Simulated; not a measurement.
**Cu2Hg: one candidate of a structure search**

The task: take a trial cell of Cu2Hg to zero force and stress.

Program: an electronic-structure code. Level of theory: DFT PBE, scalar-relativistic, plane waves, PAW. These are calculated values, not measurements.

**1. The system as given**

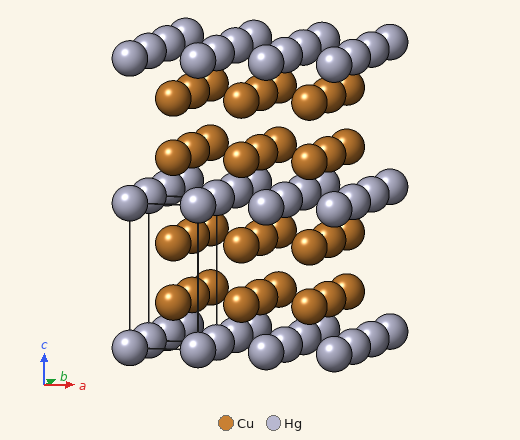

The starting structure, seen slightly off an axis (copper orange, mercury light grey). 3×3×2 cells are drawn. Atoms on the faces are drawn again on the opposite ones.

As a file:

```
Cu Hg
1.0
     2.88039    0.00000    0.00000
     0.00000    2.88039    0.00000
     0.00000    0.00000    5.94297
Cu Hg
2 1
Direct
  0.50000 0.50000 0.29500
  0.50000 0.50000 0.70500
  0.00000 0.00000 0.00000
```

Recipe of the guess: species swapped into a database cell of Ga2Cu (P4/mmm, No. 123), with Cu on the Ga sites and Hg on the Cu sites. Lengths come from tabulated atomic sizes and are only a guess.

**2. Probe: one point on a coarse mesh**

Input file input.yaml:

```yaml
crystal:
  lattice:
    - [2.8803896, 0.0, 0.0]
    - [0.0, 2.8803896, 0.0]
    - [0.0, 0.0, 5.94296678]
  atoms:
    - { symbol: Cu, position: [0.5, 0.5, 0.29499999] }
    - { symbol: Cu, position: [0.5, 0.5, 0.70500001] }
    - { symbol: Hg, position: [0.0, 0.0, 0.0] }
basis:
  ecutwfc: 420
kpoints:
  mp_grid: { grid: [6, 6, 4] }
hamiltonian:
  xc: pbe
scf:
  occupations: { method: gaussian, width: 0.1 }
  lower_state_search: "off"
output:
  forces: true
  stress: true
  eigenvalues: true
```

The run is started by

```
$ dft run input.yaml --threads 1 --pin off --max-ram 2560MiB --backend cpu --events-out ev --progress --plain --runs-dir out
```

The log of the run, shortened:

```text
[...]
SCF converged after 7 iterations
Free energy (F): -27062.282216 eV
[...]
E sigma→0 (E₀):  -27062.278331 eV
Entropy (-TS):   -0.007769 eV (-2.590 meV/atom)
Fermi energy:    15.262180 eV
[...]
--- Forces (eV/Å), atoms counted from 1 ---
  atom   1  Cu    -0.00000000     0.00000000     0.71664103
  atom   2  Cu     0.00000000     0.00000000    -0.71664103
  atom   3  Hg    -0.00000000     0.00000000     0.00000000
[...]
--- Stress (GPa, compression-positive) ---
        6.460781      -0.000000       0.000000
       -0.000000       6.460781       0.000000
        0.000000       0.000000       5.629925
  P = ⅓ Tr σ = 6.1838 GPa (61.838 kbar)
--- Band table (eV; the first three rows and the last of 30) ---
[...]
```

Wall time 2.6 s (1 thread of Arm Neoverse V1, shared host); peak memory 0.33 GiB.

The probe gives pressure 6.2 GPa, largest force 0.72 eV/Å, gap on this mesh none (metal). A cheap, loose relaxation comes first.

**3. A loose first relaxation**

input.yaml: that of step 2 with these lines changed.

```diff
@@ -22 +22,6 @@
   eigenvalues: true
+relax:
+  adjacent_minimum: "off"
+  f_tol: 0.04
+  max_steps: 70
+  cell: { stress_tol: 0.4 }
```

The run is started by

```
$ dft run input.yaml --threads 1 --pin off --max-ram 2560MiB --backend cpu --events-out ev --progress --plain --runs-dir out
```

The log of the run:

```text
Warning: RAYON_NUM_THREADS=1 ignored (pool sized by the plan → 1); use --threads N
Engine: dft, aarch64-unknown-linux-gnu
Pseudopotentials: kind: paw
Pseudopotential: Cu, paw, valence charge 19, recommended cutoff 420 eV (normal), Cu.paw
Pseudopotential: Hg, paw, valence charge 20, recommended cutoff 420 eV (normal), Hg.paw
Functional definition: PBE
  parameter kappa = 0.804
  parameter beta = 0.06672455060314922
  exchange = pbe_x(kappa = kappa, mu = beta*pi^2/3)
  correlation = pbe_c(beta = beta)
Crystal: 3 atoms, lattice volume = 49.307 Å³
Basis set: ecut = 420 eV, 959 PW (Γ), exchange–correlation on 40×40×80 points (8 copies of the dense FFT grid, shifted against one another)
Bands: 35, of which v1, the nominal top of the filled ones, is band 29 counted from 1 (28 counted from 0)
Symmetry: 16 space group operations
Space group: P4/mmm (ITA 123), of the structure as read, at distance tolerance 3.7e-5 Å
k-points: 30 of 144
Non-local potential: Cu, projectors of the file, l = 0: 3, l = 1: 2, l = 2: 3, l = 3: 1
Non-local potential: Hg, projectors of the file, l = 0: 3, l = 1: 2, l = 2: 2, l = 3: 1
PAW form: soft (Blöchl's): semilocal exchange-correlation on the pseudo side does not see the compensation charge
PAW one-centre angular grid: Cu, 590 points (default); XC on 64 Gauss nodes
PAW one-centre angular grid: Hg, 590 points (default); XC on 64 Gauss nodes
Initial density: superposition of atomic densities (neutral atoms: chi_scale 0, normalization atom), corrected by the library's trained network
Initial wavefunctions: pseudopotential atomic-orbital guess
Functional: x = pbe(κ = 0.804, μ = 0.2195149727645171), c = pbe(β = 0.06672455060314922)
SCF iter   1: F=—  HF=-27062.284536 eV  |F-HF|=—  |Δ(HF+E_count)|=         —  Δρ=2.93e-3  dr2=1.49e-2  ethr=1.77e-3  ⟨swp⟩=5.7  Hψ=3603  notcnv=0  defer=5
preconditioner: auto → LDOS  [metal: Δε(μ)=0.183 eV  Ē_g=10.488 eV  σ=0.100 eV  W_gap=0.50  n_scr=16 (ndim 8)  ℏωp=30.8 eV  f_vac=0.029  D(μ)=1.59/eV (n_scr^D=8)  β→1.0]
SCF iter   2: F=—  HF=-27062.282645 eV  |F-HF|=—  |Δ(HF+E_count)|=   1.89e-3  Δρ=2.17e-3  dr2=2.78e-3  ethr=2.56e-5  ⟨swp⟩=2.2  Hψ=1827  notcnv=0  defer=16
SCF iter   3: F=—  HF=-27062.282339 eV  |F-HF|=—  |Δ(HF+E_count)|=   3.05e-4  Δρ=7.98e-4  dr2=4.78e-4  ethr=4.79e-6  ⟨swp⟩=2.0  Hψ=1601  notcnv=0  defer=16
SCF iter   4: F=—  HF=-27062.282262 eV  |F-HF|=—  |Δ(HF+E_count)|=   7.78e-5  Δρ=6.51e-4  dr2=1.58e-4  ethr=8.25e-7  ⟨swp⟩=2.0  Hψ=1518  notcnv=0  defer=16
SCF iter   5: F=—  HF=-27062.282219 eV  |F-HF|=—  |Δ(HF+E_count)|=   4.31e-5  Δρ=1.55e-4  dr2=8.50e-6  ethr=2.73e-7  ⟨swp⟩=2.0  Hψ=1329  notcnv=0  defer=16
SCF iter   6: F=—  HF=-27062.282215 eV  |F-HF|=—  |Δ(HF+E_count)|=   3.78e-6  Δρ=5.02e-5  dr2=7.79e-7  ethr=1.46e-8  ⟨swp⟩=2.0  Hψ=1349  notcnv=0  defer=16
SCF iter   7: F=-27062.282216 eV  HF=-27062.282216 eV  |F-HF|=6.57e-8  |Δ(HF+E_count)|=   9.47e-7  Δρ=1.47e-5  dr2=7.75e-8  ethr=1.72e-10  ⟨swp⟩=6.6  Hψ=4410  notcnv=0
SCF 1 converged in 7 iterations: F = -27062.282216 eV  dr2 = 7.75e-8
relax step   1: F+E_penalty+E_count = -27062.28221576 eV  Δ(F+E_penalty+E_count) = +0.000e0 eV  max|allowed force component| = 7.166e-1 eV/Å  Δτ_max = 0.0000 Å  P = +6.184 GPa  Ω = 49.307 Å³  (7 SCF iters, dr2 threshold 1.00e-7 eV, accepted)
Crystal: 3 atoms, lattice volume = 52.767 Å³
Basis set: ecut = 420 eV, 1009 PW (Γ), exchange–correlation on 40×40×80 points (8 copies of the dense FFT grid, shifted against one another)
Initial density: handed on by an earlier stage of this run
Initial wavefunctions: those handed on with the density
iter 1 solved again at ethr=1.19e-4 eV; its pass at ethr=3.10e-3 eV (dr2=6.87e-2 eV) is discarded
SCF iter   1: F=—  HF=-27062.380104 eV  |F-HF|=—  |Δ(HF+E_count)|=         —  Δρ=1.35e-2  dr2=6.94e-2  ethr=1.19e-4  ⟨swp⟩=1.2  Hψ=4847  notcnv=0
preconditioner: auto → LDOS  [metal: Δε(μ)=0.034 eV  Ē_g=10.082 eV  σ=0.100 eV  W_gap=0.19  n_scr=16 (ndim 8)  ℏωp=29.8 eV  f_vac=0.030  D(μ)=1.87/eV (n_scr^D=16)  β→1.0]
SCF iter   2: F=—  HF=-27062.427110 eV  |F-HF|=—  |Δ(HF+E_count)|=   4.70e-2  Δρ=3.30e-2  dr2=3.21e-1  ethr=1.19e-4  ⟨swp⟩=2.0  Hψ=2072  notcnv=0  recentre
SCF iter   3: F=—  HF=-27062.366606 eV  |F-HF|=—  |Δ(HF+E_count)|=   6.05e-2  Δρ=5.52e-3  dr2=1.13e-2  ethr=1.19e-4  ⟨swp⟩=2.0  Hψ=2265  notcnv=0  defer=45
SCF iter   4: F=—  HF=-27062.364363 eV  |F-HF|=—  |Δ(HF+E_count)|=   2.24e-3  Δρ=6.00e-4  dr2=1.76e-4  ethr=1.95e-5  ⟨swp⟩=2.0  Hψ=1300  notcnv=0  defer=45
SCF iter   5: F=—  HF=-27062.364436 eV  |F-HF|=—  |Δ(HF+E_count)|=   7.34e-5  Δρ=4.63e-4  dr2=7.01e-5  ethr=3.04e-7  ⟨swp⟩=2.0  Hψ=1516  notcnv=0  defer=45
SCF iter   6: F=—  HF=-27062.364453 eV  |F-HF|=—  |Δ(HF+E_count)|=   1.69e-5  Δρ=1.37e-4  dr2=7.45e-6  ethr=1.21e-7  ⟨swp⟩=2.4  Hψ=1416  notcnv=0  defer=45
SCF iter   7: F=—  HF=-27062.364453 eV  |F-HF|=—  |Δ(HF+E_count)|=   2.22e-7  Δρ=2.98e-5  dr2=3.38e-7  ethr=1.28e-8  ⟨swp⟩=2.0  Hψ=1319  notcnv=0  defer=45
SCF iter   8: F=-27062.364453 eV  HF=-27062.364453 eV  |F-HF|=4.12e-8  |Δ(HF+E_count)|=   4.11e-7  Δρ=9.46e-6  dr2=4.36e-8  ethr=5.17e-10  ⟨swp⟩=7.7  Hψ=4493  notcnv=0
SCF 2 converged in 8 iterations: F = -27062.364453 eV  dr2 = 4.36e-8
relax step   2: F+E_penalty+E_count = -27062.36445307 eV  Δ(F+E_penalty+E_count) = -8.224e-2 eV  max|allowed force component| = 1.973e-1 eV/Å  Δτ_max = 0.0370 Å  P = -0.767 GPa  Ω = 52.767 Å³  energy of the carried Pulay correction = -1.766e-3 eV  (8 SCF iters, dr2 threshold 3.00e-7 eV, accepted)
Crystal: 3 atoms, lattice volume = 52.395 Å³
iter 1 solved again at ethr=2.68e-6 eV; its pass at ethr=3.10e-3 eV (dr2=1.56e-3 eV) is discarded
SCF iter   1: F=—  HF=-27062.373122 eV  |F-HF|=—  |Δ(HF+E_count)|=         —  Δρ=2.22e-3  dr2=1.55e-3  ethr=2.68e-6  ⟨swp⟩=2.1  Hψ=5579  notcnv=0
preconditioner: auto → LDOS  [metal: Δε(μ)=0.042 eV  Ē_g=10.051 eV  σ=0.100 eV  W_gap=0.23  n_scr=16 (ndim 8)  ℏωp=29.9 eV  f_vac=0.029  D(μ)=2.03/eV (n_scr^D=16)  β→1.0]
SCF iter   2: F=—  HF=-27062.373349 eV  |F-HF|=—  |Δ(HF+E_count)|=   2.27e-4  Δρ=3.42e-3  dr2=3.29e-3  ethr=2.68e-6  ⟨swp⟩=2.0  Hψ=1885  notcnv=0  recentre
SCF iter   3: F=—  HF=-27062.372842 eV  |F-HF|=—  |Δ(HF+E_count)|=   5.07e-4  Δρ=1.27e-3  dr2=5.58e-4  ethr=2.68e-6  ⟨swp⟩=2.0  Hψ=1847  notcnv=0
SCF iter   4: F=—  HF=-27062.372721 eV  |F-HF|=—  |Δ(HF+E_count)|=   1.21e-4  Δρ=1.44e-4  dr2=1.06e-5  ethr=9.63e-7  ⟨swp⟩=2.0  Hψ=1350  notcnv=0
SCF iter   5: F=—  HF=-27062.372689 eV  |F-HF|=—  |Δ(HF+E_count)|=   3.23e-5  Δρ=6.20e-5  dr2=2.26e-6  ethr=1.83e-8  ⟨swp⟩=2.0  Hψ=1446  notcnv=0
SCF iter   6: F=-27062.372689 eV  HF=-27062.372689 eV  |F-HF|=1.32e-7  |Δ(HF+E_count)|=   1.91e-7  Δρ=1.83e-5  dr2=1.94e-7  ethr=5.17e-10  ⟨swp⟩=3.1  Hψ=4385  notcnv=0
SCF 3 converged in 6 iterations: F = -27062.372689 eV  dr2 = 1.94e-7
relax step   3: F+E_penalty+E_count = -27062.37268926 eV  Δ(F+E_penalty+E_count) = -8.236e-3 eV  max|allowed force component| = 1.484e-1 eV/Å  Δτ_max = 0.0165 Å  P = -0.494 GPa  Ω = 52.395 Å³  energy of the carried Pulay correction = -1.582e-3 eV  (6 SCF iters, dr2 threshold 3.00e-7 eV, accepted)
[... 12 lines left out ...]
relax step   4: F+E_penalty+E_count = -27062.38786715 eV  Δ(F+E_penalty+E_count) = -1.518e-2 eV  max|allowed force component| = 1.105e-2 eV/Å  Δτ_max = 0.0393 Å  P = +0.037 GPa  Ω = 51.613 Å³  energy of the carried Pulay correction = -1.191e-3 eV  (7 SCF iters, dr2 threshold 3.00e-7 eV, accepted)
[... 12 lines left out ...]
relax step   5: F+E_penalty+E_count = -27062.40805433 eV  Δ(F+E_penalty+E_count) = -2.019e-2 eV  max|allowed force component| = 1.237e-1 eV/Å  Δτ_max = 0.0459 Å  P = +0.758 GPa  Ω = 50.731 Å³  energy of the carried Pulay correction = -7.419e-4 eV  (7 SCF iters, dr2 threshold 3.00e-7 eV, accepted)
[... 10 lines left out ...]
relax step   6: F+E_penalty+E_count = -27062.41029521 eV  Δ(F+E_penalty+E_count) = -2.241e-3 eV  max|allowed force component| = 6.109e-2 eV/Å  Δτ_max = 0.0205 Å  P = -0.046 GPa  Ω = 51.300 Å³  energy of the carried Pulay correction = -1.032e-3 eV  (6 SCF iters, dr2 threshold 3.00e-7 eV, accepted)
[... 10 lines left out ...]
relax step   7: F+E_penalty+E_count = -27062.41072304 eV  Δ(F+E_penalty+E_count) = -4.278e-4 eV  max|allowed force component| = 4.825e-3 eV/Å  Δτ_max = 0.0050 Å  P = -0.006 GPa  Ω = 51.262 Å³  energy of the carried Pulay correction = -1.013e-3 eV  (6 SCF iters, dr2 threshold 2.33e-7 eV, accepted)
Basis set: ecut = 420 eV, 1001 PW (Γ), exchange–correlation on 40×40×90 points (8 copies of the dense FFT grid, shifted against one another)
Initial wavefunctions: pseudopotential atomic-orbital guess (no wavefunctions were taken with the density)
iter 1 solved again at ethr=6.68e-8 eV; its pass at ethr=3.10e-3 eV (dr2=3.87e-5 eV) is discarded
SCF iter   1: F=—  HF=-27062.407292 eV  |F-HF|=—  |Δ(HF+E_count)|=         —  Δρ=1.53e-3  dr2=2.84e-5  ethr=6.68e-8  ⟨swp⟩=3.0  Hψ=6420  notcnv=0
preconditioner: auto → LDOS  [metal: Δε(μ)=0.079 eV  Ē_g=10.123 eV  σ=0.100 eV  W_gap=0.43  n_scr=16 (ndim 8)  ℏωp=30.2 eV  f_vac=0.017  D(μ)=1.72/eV (n_scr^D=16)  β→1.0]
SCF iter   2: F=—  HF=-27062.412128 eV  |F-HF|=—  |Δ(HF+E_count)|=   4.84e-3  Δρ=3.99e-4  dr2=4.99e-5  ethr=4.89e-8  ⟨swp⟩=2.0  Hψ=1812  notcnv=0
SCF iter   3: F=—  HF=-27062.412128 eV  |F-HF|=—  |Δ(HF+E_count)|=   1.94e-8  Δρ=4.85e-4  dr2=6.46e-5  ethr=4.89e-8  ⟨swp⟩=2.0  Hψ=1890  notcnv=0
SCF iter   4: F=—  HF=-27062.412122 eV  |F-HF|=—  |Δ(HF+E_count)|=   5.83e-6  Δρ=3.76e-5  dr2=3.38e-7  ethr=4.89e-8  ⟨swp⟩=2.0  Hψ=1394  notcnv=0
SCF iter   5: F=—  HF=-27062.412130 eV  |F-HF|=—  |Δ(HF+E_count)|=   8.00e-6  Δρ=6.82e-6  dr2=1.63e-8  ethr=5.84e-10  ⟨swp⟩=2.0  Hψ=1382  notcnv=0
SCF iter   6: F=-27062.412130 eV  HF=-27062.412130 eV  |F-HF|=8.80e-10  |Δ(HF+E_count)|=  1.46e-11  Δρ=2.14e-6  dr2=1.64e-9  ethr=3.31e-12  ⟨swp⟩=3.0  Hψ=4377  notcnv=0
SCF 8 converged in 6 iterations: F = -27062.412130 eV  dr2 = 1.64e-9
relax step   8: F+E_penalty+E_count = -27062.41212979 eV  Δ(F+E_penalty+E_count) = -1.407e-3 eV  max|allowed force component| = 6.458e-3 eV/Å  Δτ_max = 0.0000 Å  P = +0.029 GPa  Ω = 51.262 Å³  stress off target by 8.70e-2 GPa  SCF on the basis re-selected at this cell (its energy is not comparable with the rows above)  (6 SCF iters)
basis re-selected at this cell: Δ(F+E_penalty+E_count) = -1.407e-3 eV, ΔP = +0.035 GPa vs the last step (what re-selecting the basis moved, of the pressure what is left beyond the Pulay correction that the steps carried, after the strain that the cell walked since its last selection, with what the two solves' SCF thresholds leave and, on support functions, any second-order correction that the steps lacked; it is no measure of the basis error at this ecutwfc). The dense FFT grid was sized anew with the basis: this SCF ran on 20×20×45 points, the steps before it on 20×20×40, so part of this shift can come from that change (see relax.cell in the input reference). This SCF's stress stands 8.70e-2 GPa from its target on what of the cell is left free (relax.cell.stress_tol is 4.00e-1 GPa) and its largest allowed force component is 6.46e-3 eV/Å (relax.f_tol is 4.00e-2 eV/Å): within both
SCF converged after 6 iterations
Free energy (F): -27062.412130 eV
Harris-Foulkes:  -27062.412130 eV  (|F-HF|=8.80e-10)
Internal energy: -27062.403562 eV  (E = F + TS)
E sigma→0 (E₀):  -27062.407846 eV
Entropy (-TS):   -0.008568 eV (-2.856 meV/atom)
Fermi energy:    14.324931 eV
--- Per-component energies (eV) ---
  E_band       = -1205.316557
  E_kinetic    = 1202.706292
  E_local      = -11638.582238  (includes V_loc(G=0)·N_el)
  E_nonlocal   = 863.306458
  E_hartree    = 5111.251948
  E_xc         = -397.063914
  E_vxc        = -490.146866  (∫ρ·V_xc dr)
  E_paw        = -13280.872710  (= ΣΔE_a)
  E_vpaw       = -1365.103011  (= ΣTr[D̂ρ^β])
  E_aug_tail   = 0.001522  (compensation charges beyond the density's cutoff)
  E_ewald      = -8923.150919
  E_smearing   = -0.008568  (= −TS)
  E_closure    = -0.000000  (closes the sum)
  Σ components = -27062.412130   (vs F -27062.412130, Δ=0.00e0)
--- Forces (eV/Å), atoms counted from 1 ---
  atom   1  Cu     0.00000000     0.00000000     0.00645757
  atom   2  Cu    -0.00000000    -0.00000000    -0.00645757
  atom   3  Hg     0.00000000     0.00000000     0.00000000
  max |Σ_I F_I| component: 1.73e-18 eV/Å
--- Stress (GPa, compression-positive) ---
        0.000190       0.000000       0.000000
        0.000000       0.000190      -0.000000
        0.000000      -0.000000       0.087001
  P = ⅓ Tr σ = 0.0291 GPa (0.291 kbar)
--- Band table (eV; the first three rows and the last of 30) ---
  k-point 0: bands = ["-101.1170", "-97.8348", "-97.8280", "-55.3049", "-55.2377", "-55.1877", "-55.1877", "-55.1818", "-55.1818", "-49.5332", "-49.5239", "-49.5239", "4.3518", "5.2154", "6.2260", "7.5252", "7.5252", "8.0987", "9.5817", "10.8141", "11.2458", "11.3450", "11.4959", "11.9609", "11.9609", "12.3460", "12.5407", "12.5932", "12.6113", "12.6113", "22.3699", "23.6228", "24.4700", "24.4700", "28.9755"]
  k-point 1: bands = ["-101.1170", "-97.8348", "-97.8280", "-55.3050", "-55.2377", "-55.1877", "-55.1877", "-55.1818", "-55.1818", "-49.5332", "-49.5239", "-49.5239", "4.4014", "5.2156", "6.3240", "7.5242", "7.5242", "8.0988", "8.6153", "11.2101", "11.3145", "11.5237", "11.5266", "12.0137", "12.0137", "12.5335", "12.5508", "12.5508", "12.6004", "13.1042", "19.5772", "24.7648", "24.7648", "26.7511", "27.9828"]
  k-point 2: bands = ["-101.1170", "-97.8348", "-97.8280", "-55.3050", "-55.2377", "-55.1877", "-55.1877", "-55.1818", "-55.1818", "-49.5332", "-49.5239", "-49.5239", "4.4527", "5.2159", "6.4739", "7.5231", "7.5231", "7.9800", "8.0988", "11.1786", "11.2911", "11.5503", "11.7132", "12.0819", "12.0819", "12.4749", "12.4749", "12.5275", "12.6063", "14.4040", "17.6398", "25.2181", "25.2181", "26.9930", "26.9930"]
  k-point 29: bands = ["-101.1099", "-97.8328", "-97.8260", "-55.3021", "-55.2354", "-55.2028", "-55.2028", "-55.1966", "-55.1966", "-49.6173", "-49.6173", "-49.5163", "5.2621", "6.2320", "6.2320", "7.4076", "8.9676", "11.0793", "11.3613", "11.5833", "11.5833", "11.6050", "11.7344", "11.7344", "12.8126", "12.8173", "12.8596", "16.2775", "16.2775", "17.4859", "18.1096", "18.1096", "18.4956", "20.3833", "20.9899"]
--- Relaxed structure (7 steps of the walk, 7 accepted, 1 SCFs on fresh bases) ---
  F+E_penalty+E_count = -27062.41212979 eV   max|allowed force component| = 6.458e-3 eV/Å   (the final SCF, on the basis selected at the relaxed cell)
  cell:  # Å, volume = 51.2620 Å³
    - [2.82622431693017, -1.9212926312349327e-32, -3.052132191745257e-32]
    - [-2.012062361844457e-32, 2.82622431693017, -1.1128747179938561e-32]
    - [-6.266101401040908e-32, -2.296139896956771e-32, 6.417743483600342]
  atoms:
    - { symbol: Cu, position: [0.5, 0.5, 0.3157241128787061] }
    - { symbol: Cu, position: [0.5, 0.5, 0.6842758871212937] }
    - { symbol: Hg, position: [-2.1279664240086302e-33, -2.2340077915089375e-33, -3.8919359980601205e-19] }
```

Wall time 25 s (1 thread of Arm Neoverse V1, shared host); peak memory 0.35 GiB.

Step by step:

| step | energy from step 1 (eV/cell) | largest force component (eV/Å) | pressure (GPa) | volume (Å³) |
| --- | --- | --- | --- | --- |
| 1 | 0.0000 | 0.7166 | 6.18 | 49.31 |
| 2 | -0.0822 | 0.1973 | -0.77 | 52.77 |
| 3 | -0.0905 | 0.1484 | -0.49 | 52.39 |
| 4 | -0.1057 | 0.0111 | 0.04 | 51.61 |
| 5 | -0.1258 | 0.1237 | 0.76 | 50.73 |
| 6 | -0.1281 | 0.0611 | -0.05 | 51.30 |
| 7 | -0.1285 | 0.0048 | -0.01 | 51.26 |
| 8 | -0.1299 | 0.0065 | 0.03 | 51.26 |

Step 1 is the start. Step 8 repeats the geometry before it on a plane-wave basis chosen anew for that cell, so its energy need not be comparable with the rows above.

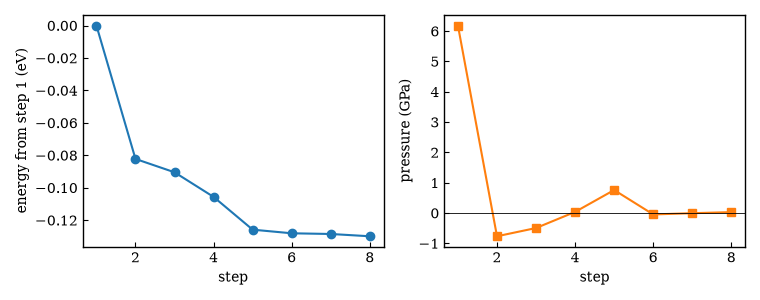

Energy and pressure along the relaxation.

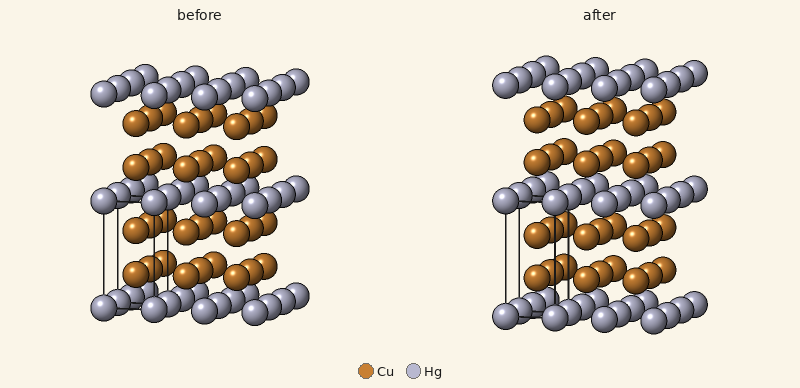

Before and after, at one scale.

|  | before | after | change |
| --- | --- | --- | --- |
| a (Å) | 2.880 | 2.826 | -1.9 % |
| b (Å) | 2.880 | 2.826 | -1.9 % |
| c (Å) | 5.943 | 6.418 | +8.0 % |
| volume (Å³/atom) | 16.44 | 17.09 | +4.0 % |
| shortest distance (Å) | 2.437 | 2.365 | -2.9 % |
| space group (0.01 Å) | P4/mmm | P4/mmm | same |

The run keeps the 16 symmetry operations of the start, so it could not have lowered the symmetry.

[end of part 1 of 2]
